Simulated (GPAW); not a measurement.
# As K-edge XANES of zinc-blende (AlAs)₁₋ₓ(InAs)ₓ at x = 0.875, part 2 of 2

Aim: the As K edge in zinc-blende (AlAs)₁₋ₓ(InAs)ₓ at x = 0.875, one member of a composition series.

GPAW 26.7.0; X-ray absorption from dipole matrix elements to empty bands, plane-wave PAW LDA.

So far. Step 3 (The field without a hole): The mesh shows no gap, so the system is treated as a metal and the core electron is put at the Fermi level (neutral cell).

## 5. Spectrum with XCH, As atom 2

The holes are 8.5 Å apart. In GPAW the data set carries the hole's charge, so charge=0 means a charged cell and charge=-1 a neutral one. The excited electron is kept in the cell, where it fills the lowest empty states and screens the hole. After the field has converged, empty bands are computed with the density fixed and the dipole matrix elements are summed.

The absorber has 4 In at 2.60 Å (tetrahedral).

The input, xas.py:

```python
import numpy as np
from ase import Atoms
from ase.parallel import parprint, paropen
from gpaw import GPAW, PW, FermiDirac, Mixer, MixerDif, setup_paths
from gpaw.test import gen
setup_paths.insert(0, '.')
gen('As', name='fch1s', xcname='LDA', corehole=(1, 0, 1), write_xml=True)
from gpaw.mpi import world
world.barrier()

atoms = Atoms('InAsInAsInAsAlAsInAsInAsInAsInAs',
    cell=[[0, 6.008375, 6.008375],
     [6.008375, 0, 6.008375],
     [6.008375, 6.008375, 0]],
    scaled_positions=[[0.0001499, 0.9990782, 0.998639],
     [0.1246203, 0.1251092, 0.1238602],
     [0.0015102, 0.9992305, 0.4991284],
     [0.1207464, 0.1394582, 0.619177],
     [0.0006591, 0.5005762, 0.9999524],
     [0.1208304, 0.6196913, 0.1397846],
     [0.9992527, 0.4998401, 0.5001416],
     [0.1193865, 0.6197488, 0.6203527],
     [0.4994058, 0.0013658, 0.0006262],
     [0.624697, 0.1269114, 0.1244928],
     [0.5002959, 0.9986752, 0.4998829],
     [0.6259361, 0.1227168, 0.625641],
     [0.5004985, 0.5025587, 0.9988011],
     [0.6250968, 0.6263371, 0.125752],
     [0.4988335, 0.4979673, 0.5012583],
     [0.639221, 0.6192791, 0.619392]],
    pbc=True)
atoms.calc = calc = GPAW(legacy_gpaw=True, mode=PW(400, force_complex_dtype=True), xc='LDA', setups={1: 'fch1s'},
    kpts={'size': (3, 3, 3), 'gamma': True}, occupations=FermiDirac(0.1),
    charge=-1, mixer=Mixer(0.1, 5, 50), maxiter=150,
    convergence={'density': 0.0001, 'eigenstates': 1e-6}, txt='scf.txt')
energy = atoms.get_potential_energy() + calc.get_reference_energy()
ef = calc.get_fermi_level()
out = dict(energy=energy, fermi=ef, forces=atoms.get_forces().tolist())
parprint(f'all-electron energy {energy:.4f} eV, Fermi level {ef:.4f} eV')
ev = np.array([[calc.get_eigenvalues(k, s) for k in range(len(calc.get_ibz_k_points()))] for s in range(calc.get_number_of_spins())])
out['homo'], out['lumo'], out['counts'] = ev[ev < ef].max(), ev[ev > ef].min(), sorted(set((ev < ef).sum((0, 2)).tolist()))
out['filled'] = (ev[:, 0] < ef).sum(1).tolist()

from ase.units import Ha
from gpaw.xas import dipole_matrix_elements
nb = int(calc.get_number_of_electrons() / 2) + 221
top, nb = nb, nb + 8 + nb // 12
nscf = calc.fixed_density(kpts={'size': (4, 4, 4), 'gamma': True}, nbands=nb,
    convergence={'bands': top, 'eigenstates': 5e-3}, maxiter=60, txt='nscf.txt')
cell = atoms.cell.array
ops = [cell.T @ U.T @ np.linalg.inv(cell.T) for U in nscf.wfs.kd.symmetry.op_scc]
E = np.arange(-6, 30, 0.1)
fwhm = np.interp(E, [4, 25], [2.14, 3.5])
Y, X, zero, highest = 0, 0, 1e9, 1e9
for spin in range(nscf.get_number_of_spins()):
    wfs = nscf.wfs
    mine = wfs.bd.get_slice()  # this rank's bands
    A = dipole_matrix_elements(wfs.setups[1])
    eps = np.zeros((wfs.kd.nibzkpts, nb))
    d = np.zeros((3, A.shape[1], wfs.kd.nibzkpts, nb), complex)
    for kpt in wfs.kpt_u:
        if kpt.s == spin and 1 in kpt.P_ani:
            eps[kpt.k, mine] = kpt.eps_n * Ha
            d[:, :, kpt.k, mine] = (kpt.weight * wfs.nspins / 2) ** 0.5 * np.inner(A, kpt.P_ani[1])
    world.sum(eps)
    world.sum(d)
    T = np.einsum('amkn,bmkn->abkn', d, d.conj()).real
    T = sum(np.einsum('ai,ijkn,bj->abkn', R, T, R) for R in ops) / len(ops)
    empty = eps > ef
    zero, highest = min(zero, eps[empty].min()), min(highest, eps[:, top - 1].min())
    lines = [(eps, T, empty)] if spin == 0 else lines + [(eps, T, empty)]
for eps, T, empty in lines:
    f = np.einsum('aakn->akn', T).reshape(3, -1)
    x = eps.ravel() - zero
    w = np.interp(x, E, fwhm) / 2.35482
    g = np.exp(-0.5 * ((E[:, None] - x) / w) ** 2) / (w * (2 * np.pi) ** 0.5)
    Y = Y + (f * empty.ravel()) @ g.T
    X = X + (f * ~empty.ravel()) @ g.T
out.update(E=E.round(2).tolist(), xas=Y.tolist(), xes=X.tolist(), zero=zero, valid=highest - zero, nk=len(eps), nb=nb)
for i in range(0, len(E), 10):
    parprint(f'{E[i]:7.2f}', *(f'{v:10.3e}' for v in Y[:, i]))
import json
with paropen('out.json', 'w') as f:
    json.dump(out, f)
```

On the command line:

```sh
$ OMP_NUM_THREADS=1 mpirun -n 4 gpaw python xas.py
```

Numbers of over 12 decimals in the logs are rounded to 6 here.

The log of the run:

```text
Input parameters:
  charge: -1
  convergence: {density: 0.0001,
                eigenstates: 1e-06}
  kpts: {gamma: True,
         size: (3, 3, 3)}
  maxiter: 150
  mixer: {backend: pulay,
          beta: 0.1,
          method: separate,
          nmaxold: 5,
          weight: 50}
  mode: {ecut: 400.0,
         force_complex_dtype: True,
         name: pw}
  occupations: {fixmagmom: False,
                name: fermi-dirac,
                width: 0.1}
  setups: {1: fch1s}

Initialize ...

[... PAW data sets ...]

Reference energy: -1604887.490116  # eV

Spin-paired calculation

[... convergence settings ...]
Symmetries present (total): 1
  [... symmetry matrices ...]

27 k-points: 3 x 3 x 3 Monkhorst-Pack grid
14 k-points in the irreducible part of the Brillouin zone
       k-points in crystal coordinates                weights
   0:     0.00000000    0.00000000    0.00000000          1/27
   1:     0.00000000    0.00000000    0.33333333          2/27
   2:     0.00000000    0.33333333   -0.33333333          2/27
   3:     0.00000000    0.33333333    0.00000000          2/27
   4:     0.00000000    0.33333333    0.33333333          2/27
   5:     0.33333333   -0.33333333   -0.33333333          2/27
   6:     0.33333333   -0.33333333    0.00000000          2/27
   7:     0.33333333   -0.33333333    0.33333333          2/27
   8:     0.33333333    0.00000000   -0.33333333          2/27
   9:     0.33333333    0.00000000    0.00000000          2/27
          ...
  13:     0.33333333    0.33333333    0.33333333          2/27

Wave functions: Plane wave expansion
  Cutoff energy: 400.000 eV
  Number of coefficients (min, max): 7823, 7888
  Pulay-stress correction: 0.000000 eV/Ang^3 (de/decut=0.000000)
  Using FFTW library
  Wavefunction extrapolation:
    Improved wavefunction reuse through dual PAW basis

Occupation numbers: Fermi-Dirac:
  width: 0.1000  # eV

Eigensolver
   Davidson(niter=2)

Densities:
  Coarse grid: 40*40*40 grid
  Fine grid: 80*80*80 grid
  Total Charge: 0.000000

Density mixing:
  Method: separate
  Backend: pulay
  Linear mixing parameter: 0.1
  old densities: 5
  Width of damping distribution: 1.1
  Damping of long wavelength oscillations: 50

[... Hamiltonian set-up ...]
Number of atoms: 16
Number of atomic orbitals: 99
Number of bands in calculation: 85
Number of valence electrons: 135
Bands to converge: occupied

... initialized

Initializing position-dependent things.

Density initialized from atomic densities
Creating initial wave functions:
  85 bands from LCAO basis set

                          Al
                                In
                             As
                                  In
                    As
                        In             In
                      As
                              In
             As            As
                                In
                  As
        In          As

           As

Atomic positions and initial magnetic moments

Positions:
   0 In    12.003034    6.001098    6.003737    ( 0.0000,  0.0000,  0.0000)
   1 As     1.495902    1.492964    1.500468    ( 0.0000,  0.0000,  0.0000)
   2 In     9.002702    3.008024    6.012825    ( 0.0000,  0.0000,  0.0000)
   3 As     4.558165    4.445737    1.563407    ( 0.0000,  0.0000,  0.0000)
   4 In     9.015739    6.012049    3.011610    ( 0.0000,  0.0000,  0.0000)
   5 As     4.563216    1.565873    4.449332    ( 0.0000,  0.0000,  0.0000)
   6 Al     6.008265    9.008923    9.007112    ( 0.0000,  0.0000,  0.0000)
[...]
13 As     4.518833    4.511381    7.519084    ( 0.0000,  0.0000,  0.0000)
  14 In     6.003722    6.008927    5.989153    ( 0.0000,  0.0000,  0.0000)
  15 As     7.442400    7.562219    7.561541    ( 0.0000,  0.0000,  0.0000)

Unit cell:
           periodic     x           y           z      points  spacing
  1. axis:    yes    0.000000    6.008375    6.008375    40     0.1734
  2. axis:    yes    6.008375    0.000000    6.008375    40     0.1734
  3. axis:    yes    6.008375    6.008375    0.000000    40     0.1734

  Lengths:   8.497125   8.497125   8.497125
  Angles:   60.000000  60.000000  60.000000

Effective grid spacing dv^(1/3) = 0.1893

iter:   1   -88.905437
iter:   2   -86.670071   -1.80  -1.14
iter:   3   -84.164706   -1.34  -1.20
iter:   4   -84.246337   -2.32  -1.45
iter:   5   -83.968790   -2.34  -1.55
iter:   6   -83.925394   -2.86  -2.07
iter:   7   -83.914826c  -3.80  -2.38
iter:   8   -83.914763c  -4.49  -2.91
iter:   9   -83.914036c  -4.62  -2.90
iter:  10   -83.914014c  -5.60  -3.28
iter:  11   -83.913992c  -5.85  -3.40
iter:  12   -83.914028c  -6.51c -3.63
iter:  13   -83.914038c  -6.73c -3.66
iter:  14   -83.914027c  -7.23c -3.78
iter:  15   -83.914033c  -6.89c -4.06c

Converged after 15 iterations.

Dipole moment: (-23.137088, -25.895234, -25.962974) |e|*Ang

Energy contributions relative to reference atoms: (reference = -1604887.490116)

Kinetic:       +214.545045
Potential:     -202.386998
External:        +0.000000
XC:             -98.058830
Entropy (-ST):   -0.066518
Local:           +2.020009
SIC:             +0.000000
--------------------------
Free energy:    -83.947292
Extrapolated:   -83.914033

Showing only first 2 kpts
 Kpt  Band  Eigenvalues  Occupancy
  0    65      4.31876    1.99998
  0    66      4.39394    1.99996
  0    67      4.39545    1.99996
  0    68      5.14211    1.93001

  1    65      4.07034    2.00000
  1    66      4.09841    2.00000
  1    67      5.26129    1.78664
[...]
Fermi level: 5.47380

No gap
No difference between direct/indirect transitions

Forces in eV/Ang:
  0 In   -0.47868   -0.44693   -0.44774
  1 As    0.00966   -0.01430   -0.01187
  2 In    0.45998    0.49241   -0.45340
  3 As    0.00195   -0.00371    0.12038
  4 In    0.44226   -0.46221    0.48068
  5 As    0.00914    0.12566    0.00910
  6 Al    0.04228   -0.04387   -0.04504
[...]
13 As   -0.01895   -0.00012   -0.13666
 14 In    0.08651    0.04282    0.05786
 15 As    0.00038    0.01336    0.00944
Scalar-relativistic atomic LDA calculation for As (Arsenic, Z=33)
Core hole in 1s state (1s occupation: 1.0)
600 radial gridpoints.
|------------------------------------------------|
|------------------------------------------------|
[... the atom generator's iteration count ...]

Energy contributions:
-------------------------
Kinetic:    +1848.221203
XC:           -71.222916
Potential:  -3597.180510
-------------------------
Total:      -1820.182222

state      eigenvalue         ekin         rmax
-----------------------------------------------
1s^1.0 :  -444.459913   558.285946        0.030
2s^2.0 :   -58.180552   111.436223        0.167
2p^6.0 :   -52.176827   110.075392        0.132
3s^2.0 :    -8.028461    26.279806        0.509
3p^6.0 :    -5.986494    24.168502        0.501
3d^10.0:    -2.371475    19.328099        0.450
4s^2.0 :    -0.979366     3.858684        1.503
4p^3.0 :    -0.574271     2.680492        1.743
-----------------------------------------------
(units: Bohr and Hartree)

Generating PAW setup
Kinetic energy of the core from tauc = 1852.031774
Cutoffs:
rc(s)=2.000
rc(p)=2.000
rc(d)=2.000
rc(vbar)=1.800
rc(comp)=2.000
rc(nct)=2.000

Kinetic energy of the core states: 1832.462358
Charge: 1.0
Core electrons: 27.0
Valence electrons: 5.0
Pseudo-core charge: 0.757500
Shape function alpha=2.500
Pseudo-electron charge 6.380557
state    eigenvalue         norm
--------------------------------
4s(2) :    -0.979366     1.263349
*s    :     0.020634
4p(3) :    -0.574271     1.032119
*p    :     0.425729
*d    :     0.000000
--------------------------------

Diagonalizing with gridspacing h=0.050

state   all-electron     PAW
-------------------------------
4s:      -0.979366    -0.979786
4p:      -0.574271    -0.574667
*d:                   -0.129500
*f:                   -0.019130
-------------------------------
all-electron energy -1604971.4041 eV, Fermi level 5.4738 eV
[...]
27.00  9.929e-08  9.917e-08  9.929e-08
  28.00  1.144e-07  1.143e-07  1.144e-07
  29.00  1.209e-07  1.207e-07  1.207e-07
```

Elapsed: 10 min, on 4 MPI ranks of Arm Neoverse V2, shared host; peak memory 1 GiB; 40 min of CPU time.

The As K spectrum, As atom 2, excited-electron core hole (neutral cell) (energy from the lowest empty level; intensity scaled to a mean of 1 over the first 20 eV):

```tsv
E (eV)	intensity
-2.0	0.02
-0.5	0.43
1.0	1.24
2.5	1.47
4.0	1.51
5.5	1.40
7.0	1.20
8.5	0.74
10.0	0.65
11.5	0.83
13.0	0.85
14.5	0.82
16.0	0.76
17.5	0.73
19.0	0.88
20.5	0.97
22.0	0.99
23.5	0.89
25.0	0.75
26.5	0.82
28.0	1.03
```

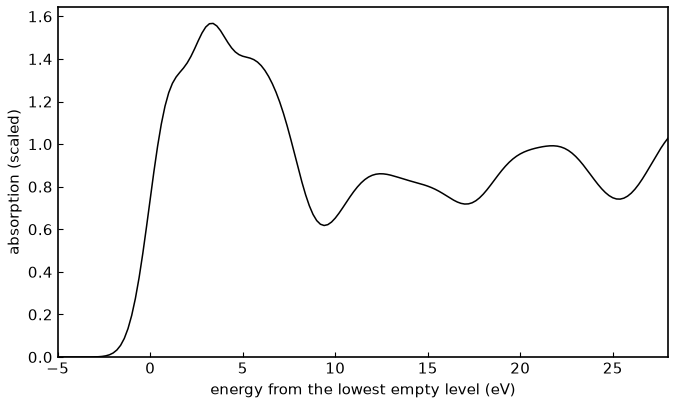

The As K edge, As atom 2, excited-electron core hole (neutral cell): main maxima at 3.4, 12.4 and 21.8 eV.

Main maxima below 27 eV (height): 3.4 eV (1.57), 12.4 eV (0.86) and 21.8 eV (0.99). A K edge sees empty p states on the absorber.

The energy difference (zero at 11880 eV) isn't read as a photon energy: for so heavy an absorber the terms left out (the hole's spin, the functional's error) amount to tens of eV or more.

## 6. Cell without a hole, the energy reference

The absorbing element, whose data set is made anew, changes for the next run, so it gets a reference energy of its own.

The input, scf.py:

```python
import numpy as np
from ase import Atoms
from ase.parallel import parprint, paropen
from gpaw import GPAW, PW, FermiDirac, Mixer, MixerDif, setup_paths
from gpaw.test import gen
setup_paths.insert(0, '.')
gen('Al', name='nch1s', xcname='LDA', corehole=(1, 0, 0), write_xml=True)
from gpaw.mpi import world
world.barrier()

atoms = Atoms('InAsInAsInAsAlAsInAsInAsInAsInAs',
    cell=[[0, 6.008375, 6.008375],
     [6.008375, 0, 6.008375],
     [6.008375, 6.008375, 0]],
    scaled_positions=[[0.0001499, 0.9990782, 0.998639],
     [0.1246203, 0.1251092, 0.1238602],
     [0.0015102, 0.9992305, 0.4991284],
     [0.1207464, 0.1394582, 0.619177],
     [0.0006591, 0.5005762, 0.9999524],
     [0.1208304, 0.6196913, 0.1397846],
     [0.9992527, 0.4998401, 0.5001416],
     [0.1193865, 0.6197488, 0.6203527],
     [0.4994058, 0.0013658, 0.0006262],
     [0.624697, 0.1269114, 0.1244928],
     [0.5002959, 0.9986752, 0.4998829],
     [0.6259361, 0.1227168, 0.625641],
     [0.5004985, 0.5025587, 0.9988011],
     [0.6250968, 0.6263371, 0.125752],
     [0.4988335, 0.4979673, 0.5012583],
     [0.639221, 0.6192791, 0.619392]],
    pbc=True)
atoms.calc = calc = GPAW(legacy_gpaw=True, mode=PW(400, force_complex_dtype=True), xc='LDA', setups={6: 'nch1s'},
    kpts={'size': (3, 3, 3), 'gamma': True}, occupations=FermiDirac(0.1),
    charge=0, mixer=Mixer(0.1, 5, 50), maxiter=150,
    convergence={'density': 0.0001, 'eigenstates': 1e-6}, txt='scf.txt')
energy = atoms.get_potential_energy() + calc.get_reference_energy()
ef = calc.get_fermi_level()
out = dict(energy=energy, fermi=ef, forces=atoms.get_forces().tolist())
parprint(f'all-electron energy {energy:.4f} eV, Fermi level {ef:.4f} eV')
ev = np.array([[calc.get_eigenvalues(k, s) for k in range(len(calc.get_ibz_k_points()))] for s in range(calc.get_number_of_spins())])
out['homo'], out['lumo'], out['counts'] = ev[ev < ef].max(), ev[ev > ef].min(), sorted(set((ev < ef).sum((0, 2)).tolist()))
out['filled'] = (ev[:, 0] < ef).sum(1).tolist()
import json
with paropen('out.json', 'w') as f:
    json.dump(out, f)
```

On the command line:

```sh
$ OMP_NUM_THREADS=1 mpirun -n 4 gpaw python scf.py
```

The log of the run:

```text
Input parameters:
  convergence: {density: 0.0001,
                eigenstates: 1e-06}
  kpts: {gamma: True,
         size: (3, 3, 3)}
  maxiter: 150
  mixer: {backend: pulay,
          beta: 0.1,
          method: separate,
          nmaxold: 5,
          weight: 50}
  mode: {ecut: 400.0,
         force_complex_dtype: True,
         name: pw}
  occupations: {fixmagmom: False,
                name: fermi-dirac,
[...]
3s(2) :    -0.287726     1.053448
*s    :     0.712274
3p(1) :    -0.102289     0.999482
*p    :     0.897711
*d    :     0.000000
--------------------------------

Diagonalizing with gridspacing h=0.050

state   all-electron     PAW
-------------------------------
3s:      -0.287726    -0.287811
3p:      -0.102289    -0.102345
*d:                    0.027274
*f:                    0.064816
-------------------------------
all-electron energy -1616851.8014 eV, Fermi level 4.5788 eV
[key lines of the parts left out:]
Converged after 13 iterations.
Dipole moment: (-22.524176, -25.277187, -25.352141) |e|*Ang
Free energy:    -74.097259
Fermi level: 4.57878
```

Elapsed: 67 s, on 4 MPI ranks; peak memory 0.37 GiB.

Reference energy: -1616851.801 eV with the cores included.

## 7. Spectrum with XCH, Al atom 7

The holes are 8.5 Å apart. The excited electron is kept in the cell, where it fills the lowest empty states and screens the hole. After the field has converged, empty bands are computed with the density fixed and the dipole matrix elements are summed.

The absorber has 4 As at 2.50 Å (tetrahedral).

xas.py: that of step 5 with these lines changed.

```diff
@@ -6,3 +6,3 @@
 setup_paths.insert(0, '.')
-gen('As', name='fch1s', xcname='LDA', corehole=(1, 0, 1), write_xml=True)
+gen('Al', name='fch1s', xcname='LDA', corehole=(1, 0, 1), write_xml=True)
 from gpaw.mpi import world
@@ -31,3 +31,3 @@
     pbc=True)
-atoms.calc = calc = GPAW(legacy_gpaw=True, mode=PW(400, force_complex_dtype=True), xc='LDA', setups={1: 'fch1s'},
+atoms.calc = calc = GPAW(legacy_gpaw=True, mode=PW(400, force_complex_dtype=True), xc='LDA', setups={6: 'fch1s'},
     kpts={'size': (3, 3, 3), 'gamma': True}, occupations=FermiDirac(0.1),
@@ -52,3 +52,3 @@
 E = np.arange(-6, 30, 0.1)
-fwhm = np.interp(E, [4, 25], [2.14, 3.5])
+fwhm = np.interp(E, [4, 25], [0.9, 3.5])
 Y, X, zero, highest = 0, 0, 1e9, 1e9
@@ -57,3 +57,3 @@
     mine = wfs.bd.get_slice()  # this rank's bands
-    A = dipole_matrix_elements(wfs.setups[1])
+    A = dipole_matrix_elements(wfs.setups[6])
     eps = np.zeros((wfs.kd.nibzkpts, nb))
@@ -61,5 +61,5 @@
     for kpt in wfs.kpt_u:
-        if kpt.s == spin and 1 in kpt.P_ani:
+        if kpt.s == spin and 6 in kpt.P_ani:
             eps[kpt.k, mine] = kpt.eps_n * Ha
-            d[:, :, kpt.k, mine] = (kpt.weight * wfs.nspins / 2) ** 0.5 * np.inner(A, kpt.P_ani[1])
+            d[:, :, kpt.k, mine] = (kpt.weight * wfs.nspins / 2) ** 0.5 * np.inner(A, kpt.P_ani[6])
     world.sum(eps)
```

On the command line:

```sh
$ OMP_NUM_THREADS=1 mpirun -n 4 gpaw python xas.py
```

The log of the run:

```text
Input parameters:
  charge: -1
  convergence: {density: 0.0001,
                eigenstates: 1e-06}
  kpts: {gamma: True,
         size: (3, 3, 3)}
  maxiter: 150
  mixer: {backend: pulay,
          beta: 0.1,
          method: separate,
          nmaxold: 5,
          weight: 50}
  mode: {ecut: 400.0,
         force_complex_dtype: True,
         name: pw}
  occupations: {fixmagmom: False,
[...]
*p    :     0.562239
*d    :     0.000000
--------------------------------

Diagonalizing with gridspacing h=0.050

state   all-electron     PAW
-------------------------------
3s:      -0.683483    -0.683641
3p:      -0.437761    -0.437937
*d:                   -0.137096
*f:                   -0.021062
-------------------------------
all-electron energy -1615287.3019 eV, Fermi level 5.3575 eV
[...]
28.00  4.937e-06  4.937e-06  4.936e-06
  29.00  4.874e-06  4.873e-06  4.870e-06
[key lines of the parts left out:]
Converged after 15 iterations.
Dipole moment: (-22.517055, -25.465886, -25.540479) |e|*Ang
Free energy:    -82.645636
Fermi level: 5.35749
```

Wall time 10 min (4 MPI ranks); peak memory 0.98 GiB; 42 min of CPU time.

The Al K spectrum, Al atom 7, excited-electron core hole (neutral cell) (energy from the lowest empty level; intensity scaled to a mean of 1 over the first 20 eV):

```tsv
E (eV)	intensity
-2.0	0.00
-0.5	0.21
1.0	1.51
2.5	2.27
4.0	1.23
5.5	1.04
7.0	0.94
8.5	1.17
10.0	1.19
11.5	0.70
13.0	0.50
14.5	0.69
16.0	0.70
17.5	0.69
19.0	0.80
20.5	0.83
22.0	0.86
23.5	0.82
25.0	0.78
26.5	0.71
28.0	0.64
```

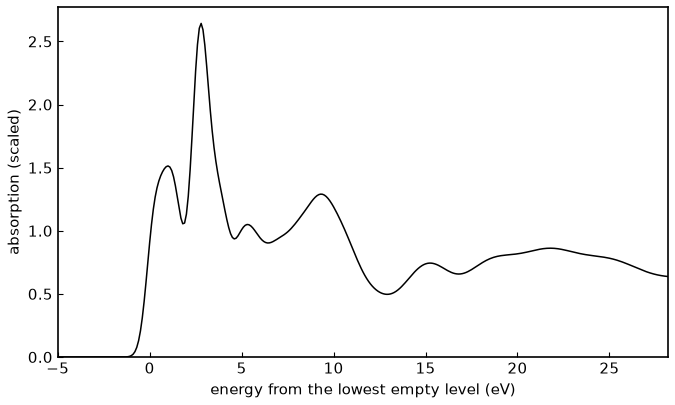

The Al K edge, Al atom 7, excited-electron core hole (neutral cell): main maxima at 1.0, 2.8 and 9.3 eV.

Main maxima below 24 eV (height): 1.0 eV (1.51), 2.8 eV (2.64), 5.3 eV (1.05), 9.3 eV (1.29), 15.2 eV (0.74) and 21.8 eV (0.86). 

The total-energy difference is 1564.50 eV. One term is added: -13.88 eV, since the hole is spin-paired here and a spin-polarised one costs that much less in the free atom (computed apart). The photon energy is then 1550.62 eV. The tabulated edge of the element is 1559 eV. The functional leaves an error in such absolute values: in the free atom LDA prices this hole 7.2 eV below PBE (computed apart), and PBE is itself good to a few eV.

## 8. What came out

```json
{
  "absorber and edge": "As K, atom 2 of the ground-state input (counted from 1)",
  "surroundings": "4 In at 2.60 Å (tetrahedral)",
  "highest intensity below 24 eV": "3.4 eV above the zero, height 1.57"
}
```

**Reading.** The As K edge of atom 2, with 4 In at 2.60 Å (tetrahedral), has its highest intensity of the first 24 eV at 3.4 eV above the zero, 1.6 times the mean level of the first 20 eV (Gaussian full width 2.14 eV up to 4 eV, rising linearly to 3.5 eV at 25 eV). The script folds with a Gaussian, whereas the core hole's own line is a Lorentzian, so the onset is too steep and the first peak too high.

[Banner, clock and machine lines of the logs are left out without a mark of their own.]

[Logs are printed without paths, hosts, clocks, repeated set-up lines and the standing remarks that a program may print on its own settings, such as how far it seeks lower states.]

[Hosts, paths, dates, database ids (printed as entryN), source tags and the programs' standing remarks are cut or masked in the printed files.]

[Lists of maxima count a maximum above −3 eV only where it reaches 4 % of the highest in the window and stands out from its surroundings by 2 % of it (1.5 % where it reaches 55 %); shoulders and weaker maxima are passed over, and of the rest the first, up to two pre-edge ones and the few strongest are named.]
